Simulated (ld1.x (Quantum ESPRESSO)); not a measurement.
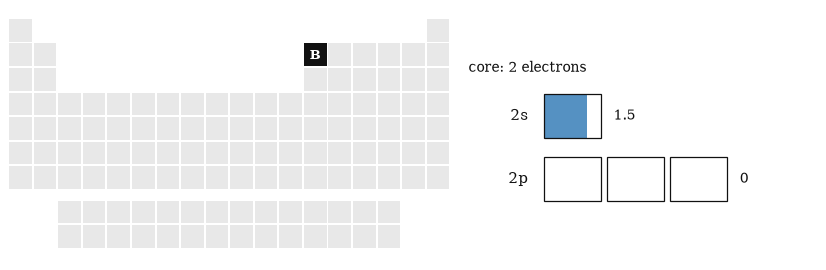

Left, the place of boron in the periodic table; right, the valence shells of the reference configuration: a box for each of the 2l + 1 orbitals, shaded by the share of the shell that is filled, with the electron count at the right.

Pseudopotential generation for B (part 1 of 2)

- system: boron (B, Z = 5), core [He], reference valence 2s1.5 2p0 (an ion of charge +1.5), valence charge 3.
- method: ultrasoft potential, PBE, scalar-relativistic, made with ld1.x (Quantum ESPRESSO) 7.5

### The input
```
 &input
   title='B', zed=5., rel=1, dft='PBE', iswitch=3,
   config='[He] 2s1.5 2p0 3d-2',
   nld=3, rlderiv=1.85, eminld=-4.0, emaxld=5.0, deld=0.02
 /
 &inputp
   pseudotype=3, tm=.true., lloc=-1, rcloc=1.60,
   nlcc=.true., rcore=1.40,
   file_pseudopw='B.UPF', file_wfcaegen='ae.wfc', file_wfcncgen='nc.wfc', file_beta='beta', file_chi='chi', file_wfcusgen='us.wfc'
 /
5
2S  1  0   1.50   0.00  1.15  1.50  0.0
2S  1  0   0.00  -1.40  1.15  1.50  0.0
2P  2  1   0.00   0.00  1.60  1.70  0.0
2P  2  1   0.00  -0.60  1.60  1.70  0.0
3D  3  2  -2.00   0.10  1.32  1.40  0.0
 &test
   configts(1)='2s1.5 2p0'
 /
```

### Input of the test run
```
 &input
   title='B', zed=5., rel=1, dft='PBE', iswitch=2,
   config='[He] 2s1.5 2p0 3d-2'
 /
 &test
   file_pseudo='B.UPF', nconf=8,
   configts(1)='2s1.5 2p0',
   configts(2)='2s2 2p1',
   configts(3)='2s2 2p0',
   configts(4)='2s1 2p0',
   configts(5)='2s1 2p2',
   configts(6)='2s1 2p1',
   configts(7)='2s0 2p3',
   configts(8)='2s2 2p0.5'
 /
```

Hardware: 1 CPU thread, shared host.

Launched with:
```bash
ld1.x < B.in > B.out
```

### Output
```
     Program LD1 v.7.5

     !!!!!!!!!!!!!!!!!!! WARNING !!!!!!!!!!!!!!!!!!!!!!!
     Message from routine ld1_readin:
     US requires at least two energies per channel 3D
     !!!!!!!!!!!!!!!!!!!!!!!!!!!!!!!!!!!!!!!!!!!!!!!!!!!
     --------------------------- All-electron run ----------------------------

     B
     scalar relativistic calculation

     atomic number is  5.00
     dft =PBE   lsd =0 sic =0 latt =0  beta=0.20 tr2=1.0E-14
     Exchange-correlation= PBE
                           (   1   4   3   4   0   0   0)
     mesh =1059 r(mesh) = 101.04461 a.u. xmin = -7.00 dx = 0.01250
     1 Ry =  13.60569312 eV, c = 137.03599908

     n l     nl                  e(Ry)          e(Ha)          e(eV)
     1 0     1S 1( 2.00)       -14.8493        -7.4247      -202.0354
     2 0     2S 1( 1.50)        -1.8659        -0.9329       -25.3865
     2 1     2P 1( 0.00)        -1.4154        -0.7077       -19.2577

     final scf error:  1.7E-15 reached in  26 iterations

     Etot =     -47.778436 Ry,     -23.889218 Ha,    -650.058732 eV

     Ekin =      47.668699 Ry,      23.834349 Ha,     648.565685 eV
     Encl =    -105.847782 Ry,     -52.923891 Ha,   -1440.132445 eV
     Eh   =      17.148517 Ry,       8.574258 Ha,     233.317455 eV
     Exc  =      -6.747868 Ry,      -3.373934 Ha,     -91.809428 eV

     normalization and overlap integrals

     s(1S/1S) =  1.000000  <r> =   0.3287  <r2> =    0.1467  r(max) =   0.2103
     s(2S/2S) =  1.000000  <r> =   1.7050  <r2> =    3.4250  r(max) =   1.4057
     s(2P/2P) =  1.000000  <r> =   1.7012  <r2> =    3.5468  r(max) =   1.3206

     ------------------------ End of All-electron run ------------------------

     --------------------- Generating US pseudopotential ---------------------

      Generating local potential from pseudized AE potential:
      Matching radius rcloc =   1.6000

      Local pseudo, rcloc= 1.593 Estimated cut-off energy=     8.96 Ry

      Computing core charge for nlcc:

       r > 1.41 : true rho core
       r < 1.41 : rho core = a sin(br)/r    a=   0.02  b=   2.04

      Integrated core pseudo-charge :   0.01

      Wfc   2S  rcut= 1.151  Using Troullier-Martins method
      Wfc-us  2S rcutus= 1.515  Estimated cut-off energy=    19.72 Ry

      Wfc   2S  rcut= 1.151  Using Troullier-Martins method
      Wfc-us  2S rcutus= 1.515  Estimated cut-off energy=    20.62 Ry

      Wfc   2P  rcut= 1.593  Using Troullier-Martins method
      Wfc-us  2P rcutus= 1.717  Estimated cut-off energy=    26.15 Ry

      Wfc   2P  rcut= 1.593  Using Troullier-Martins method
      Wfc-us  2P rcutus= 1.717  Estimated cut-off energy=    29.36 Ry

      Wfc   3D  rcut= 1.304  Using Troullier-Martins method
      Wfc-us  3D rcutus= 1.406  Estimated cut-off energy=    52.56 Ry

     ------------------- End of pseudopotential generation -------------------

     --------------------------- All-electron run ----------------------------

     B
     scalar relativistic calculation

     atomic number is  5.00
     dft =PBE   lsd =0 sic =0 latt =0  beta=0.20 tr2=1.0E-14
     Exchange-correlation= PBE
                           (   1   4   3   4   0   0   0)
     mesh =1059 r(mesh) = 101.04461 a.u. xmin = -7.00 dx = 0.01250
     1 Ry =  13.60569312 eV, c = 137.03599908

     n l     nl                  e(Ry)          e(Ha)          e(eV)
     1 0     1S 1( 2.00)       -14.8493        -7.4247      -202.0354
     2 0     2S 1( 1.50)        -1.8659        -0.9329       -25.3865
     2 1     2P 1( 0.00)        -1.4154        -0.7077       -19.2577

     final scf error:  1.7E-15 reached in  26 iterations

     Etot =     -47.778436 Ry,     -23.889218 Ha,    -650.058732 eV

     Ekin =      47.668699 Ry,      23.834349 Ha,     648.565685 eV
     Encl =    -105.847782 Ry,     -52.923891 Ha,   -1440.132445 eV
     Eh   =      17.148517 Ry,       8.574258 Ha,     233.317455 eV
     Exc  =      -6.747868 Ry,      -3.373934 Ha,     -91.809428 eV

     normalization and overlap integrals

     s(1S/1S) =  1.000000  <r> =   0.3287  <r2> =    0.1467  r(max) =   0.2103
     s(2S/2S) =  1.000000  <r> =   1.7050  <r2> =    3.4250  r(max) =   1.4057
     s(2P/2P) =  1.000000  <r> =   1.7012  <r2> =    3.5468  r(max) =   1.3206

     ------------------------ End of All-electron run ------------------------

     Computing logarithmic derivative in   1.83920
     Computing logarithmic derivative in   1.83920
     Computing the partial wave expansion
     R is outside the sphere for l=    0 j= 0.00
     R is outside the sphere for l=    0 j= 0.00
     R is outside the sphere for l=    1 j= 0.00
     R is outside the sphere for l=    1 j= 0.00
     R is outside the sphere for l=    2 j= 0.00

     ---------------------- Testing the pseudopotential ----------------------

     B
     scalar relativistic calculation

     atomic number is  5.00   valence charge is  3.00
     dft =PBE   lsd =0 sic =0 latt =0  beta=0.20 tr2=1.0E-14
     mesh =1059 r(mesh) = 101.04461 xmin = -7.00 dx = 0.01250

     n l     nl             e AE (Ry)        e PS (Ry)    De AE-PS (Ry)
     1 0     2S   1( 1.50)       -1.86587       -1.86588        0.00001
     2 1     2P   1( 0.00)       -1.41541       -1.41542        0.00000

     eps = 3.5E-16  iter =  3

     Etot =     -47.778436 Ry,     -23.889218 Ha,    -650.058732 eV
     Etotps =    -3.772390 Ry,      -1.886195 Ha,     -51.325981 eV

     Ekin =       1.182032 Ry,       0.591016 Ha,      16.082361 eV
     Encl =      -5.994195 Ry,      -2.997097 Ha,     -81.555173 eV
     Ehrt =       1.188180 Ry,       0.594090 Ha,      16.166013 eV
     Ecxc =      -0.791344 Ry,      -0.395672 Ha,     -10.766789 eV
     (Ecc =      -0.003031 Ry,      -0.001516 Ha,      -0.041244 eV)
     Epseu=       0.642937 Ry,       0.321469 Ha,       8.747606 eV

     ---------------------- End of pseudopotential test ----------------------
```

### Output of the test run (extracts)
```
     ---------------------- Testing the pseudopotential ----------------------

     B
     scalar relativistic calculation

     atomic number is  5.00   valence charge is  3.00
     dft =PBE   lsd =0 sic =0 latt =0  beta=0.20 tr2=1.0E-14
     mesh =1059 r(mesh) = 101.04461 xmin = -7.00 dx = 0.01250

     n l     nl             e AE (Ry)        e PS (Ry)    De AE-PS (Ry)
     1 0     2S   1( 1.50)       -1.86587       -1.86588        0.00001
     2 1     2P   1( 0.00)       -1.41541       -1.41542        0.00000

     eps = 3.5E-16  iter =  3

     Etot =     -47.778436 Ry,     -23.889218 Ha,    -650.058733 eV
     Etotps =    -3.772390 Ry,      -1.886195 Ha,     -51.325981 eV

     Ekin =       1.182032 Ry,       0.591016 Ha,      16.082361 eV
     Encl =      -5.994195 Ry,      -2.997097 Ha,     -81.555173 eV
     Ehrt =       1.188180 Ry,       0.594090 Ha,      16.166013 eV
     Ecxc =      -0.791344 Ry,      -0.395672 Ha,     -10.766789 eV
     (Ecc =      -0.003031 Ry,      -0.001516 Ha,      -0.041244 eV)
     Epseu=       0.642937 Ry,       0.321469 Ha,       8.747606 eV

     ---------------------- End of pseudopotential test ----------------------

     ---------------------- Testing the pseudopotential ----------------------

     B
     scalar relativistic calculation

     atomic number is  5.00   valence charge is  3.00
     dft =PBE   lsd =0 sic =0 latt =0  beta=0.20 tr2=1.0E-14
     mesh =1059 r(mesh) = 101.04461 xmin = -7.00 dx = 0.01250

     n l     nl             e AE (Ry)        e PS (Ry)    De AE-PS (Ry)
     1 0     2S   1( 2.00)       -0.69405       -0.69297       -0.00108
     2 1     2P   1( 1.00)       -0.26511       -0.26784        0.00273

     eps = 7.8E-15  iter = 34

     Etot =     -49.206684 Ry,     -24.603342 Ha,    -669.491038 eV
     Etotps =    -5.204863 Ry,      -2.602432 Ha,     -70.815774 eV
     dEtot_ae =      -1.428248 Ry
     dEtot_ps =      -1.432473 Ry,   Delta E=       0.004225 Ry

     Ekin =       2.428130 Ry,       1.214065 Ha,      33.036394 eV
     Encl =     -10.633864 Ry,      -5.316932 Ha,    -144.681096 eV
     Ehrt =       4.008832 Ry,       2.004416 Ha,      54.542935 eV
     Ecxc =      -1.622163 Ry,      -0.811082 Ha,     -22.070653 eV
     (Ecc =      -0.003031 Ry,      -0.001516 Ha,      -0.041244 eV)
     Epseu=       0.614202 Ry,       0.307101 Ha,       8.356645 eV

     ---------------------- End of pseudopotential test ----------------------

     ---------------------- Testing the pseudopotential ----------------------

     B
     scalar relativistic calculation

     atomic number is  5.00   valence charge is  3.00
     dft =PBE   lsd =0 sic =0 latt =0  beta=0.20 tr2=1.0E-14
     mesh =1059 r(mesh) = 101.04461 xmin = -7.00 dx = 0.01250

     n l     nl             e AE (Ry)        e PS (Ry)    De AE-PS (Ry)
     1 0     2S   1( 2.00)       -1.43403       -1.43499        0.00096
     2 1     2P   1( 0.00)       -0.98227       -0.98521        0.00294

     eps = 7.2E-15  iter = 13

     Etot =     -48.602552 Ry,     -24.301276 Ha,    -661.271411 eV
     Etotps =    -4.596805 Ry,      -2.298403 Ha,     -62.542724 eV
     dEtot_ae =      -0.824117 Ry
     dEtot_ps =      -0.824415 Ry,   Delta E=       0.000299 Ry

     Ekin =       1.431998 Ry,       0.715999 Ha,      19.483329 eV
     Encl =      -7.747854 Ry,      -3.873927 Ha,    -105.414924 eV
     Ehrt =       2.030483 Ry,       1.015241 Ha,      27.626127 eV
     Ecxc =      -1.098538 Ry,      -0.549269 Ha,     -14.946372 eV
     (Ecc =      -0.003031 Ry,      -0.001516 Ha,      -0.041244 eV)
     Epseu=       0.787105 Ry,       0.393553 Ha,      10.709116 eV

     ---------------------- End of pseudopotential test ----------------------

     ---------------------- Testing the pseudopotential ----------------------

     B
     scalar relativistic calculation

     atomic number is  5.00   valence charge is  3.00
     dft =PBE   lsd =0 sic =0 latt =0  beta=0.20 tr2=1.0E-14
     mesh =1059 r(mesh) = 101.04461 xmin = -7.00 dx = 0.01250

     n l     nl             e AE (Ry)        e PS (Ry)    De AE-PS (Ry)
     1 0     2S   1( 1.00)       -2.31339       -2.31025       -0.00314
     2 1     2P   1( 0.00)       -1.87356       -1.86526       -0.00830  !

     eps = 8.0E-15  iter = 10

     Etot =     -46.734041 Ry,     -23.367020 Ha,    -635.849013 eV
     Etotps =    -2.728622 Ry,      -1.364311 Ha,     -37.124799 eV
     dEtot_ae =       1.044395 Ry
     dEtot_ps =       1.043768 Ry,   Delta E=       0.000628 Ry

     Ekin =       0.859104 Ry,       0.429552 Ha,      11.688701 eV
     Encl =      -4.107684 Ry,      -2.053842 Ha,     -55.887892 eV
     Ehrt =       0.546763 Ry,       0.273382 Ha,       7.439095 eV
     Ecxc =      -0.489723 Ry,      -0.244862 Ha,      -6.663022 eV
     (Ecc =      -0.003031 Ry,      -0.001516 Ha,      -0.041244 eV)
     Epseu=       0.462918 Ry,       0.231459 Ha,       6.298319 eV

     ---------------------- End of pseudopotential test ----------------------

     ---------------------- Testing the pseudopotential ----------------------

     B
     scalar relativistic calculation

     atomic number is  5.00   valence charge is  3.00
     dft =PBE   lsd =0 sic =0 latt =0  beta=0.20 tr2=1.0E-14
     mesh =1059 r(mesh) = 101.04461 xmin = -7.00 dx = 0.01250

     n l     nl             e AE (Ry)        e PS (Ry)    De AE-PS (Ry)
     1 0     2S   1( 1.00)       -0.72916       -0.72622       -0.00294
     2 1     2P   1( 2.00)       -0.29827       -0.30018        0.00192

     eps = 5.9E-15  iter = 34

     Etot =     -48.776654 Ry,     -24.388327 Ha,    -663.640180 eV
     Etotps =    -4.779212 Ry,      -2.389606 Ha,     -65.024497 eV
     dEtot_ae =      -0.998218 Ry
     dEtot_ps =      -1.006822 Ry,   Delta E=       0.008604 Ry

     Ekin =       3.181046 Ry,       1.590523 Ha,      43.280331 eV
     Encl =     -10.521077 Ry,      -5.260538 Ha,    -143.146545 eV
     Ehrt =       3.897134 Ry,       1.948567 Ha,      53.023209 eV
     Ecxc =      -1.576300 Ry,      -0.788150 Ha,     -21.446649 eV
     (Ecc =      -0.003031 Ry,      -0.001516 Ha,      -0.041244 eV)
     Epseu=       0.239985 Ry,       0.119992 Ha,       3.265157 eV

     ---------------------- End of pseudopotential test ----------------------

     ---------------------- Testing the pseudopotential ----------------------

     B
     scalar relativistic calculation

     atomic number is  5.00   valence charge is  3.00
     dft =PBE   lsd =0 sic =0 latt =0  beta=0.20 tr2=1.0E-14
     mesh =1059 r(mesh) = 101.04461 xmin = -7.00 dx = 0.01250

     n l     nl             e AE (Ry)        e PS (Ry)    De AE-PS (Ry)
     1 0     2S   1( 1.00)       -1.43999       -1.44137        0.00138
     2 1     2P   1( 1.00)       -0.98910       -0.99569        0.00659  !

     eps = 4.8E-15  iter = 23

     Etot =     -48.151191 Ry,     -24.075596 Ha,    -655.130332 eV
     Etotps =    -4.149344 Ry,      -2.074672 Ha,     -56.454698 eV
     dEtot_ae =      -0.372756 Ry
     dEtot_ps =      -0.376954 Ry,   Delta E=       0.004198 Ry

     Ekin =       2.385854 Ry,       1.192927 Ha,      32.461199 eV
     Encl =      -7.808227 Ry,      -3.904114 Ha,    -106.236347 eV
     Ehrt =       2.010743 Ry,       1.005371 Ha,      27.357547 eV
     Ecxc =      -1.081638 Ry,      -0.540819 Ha,     -14.716431 eV
     (Ecc =      -0.003031 Ry,      -0.001516 Ha,      -0.041244 eV)
     Epseu=       0.343925 Ry,       0.171962 Ha,       4.679334 eV

     ---------------------- End of pseudopotential test ----------------------
```

(Continued in part 2.) Outcome of the run: generated.

Run time: the run behind this took 0.87 s of wall time on one thread (processor not recorded).
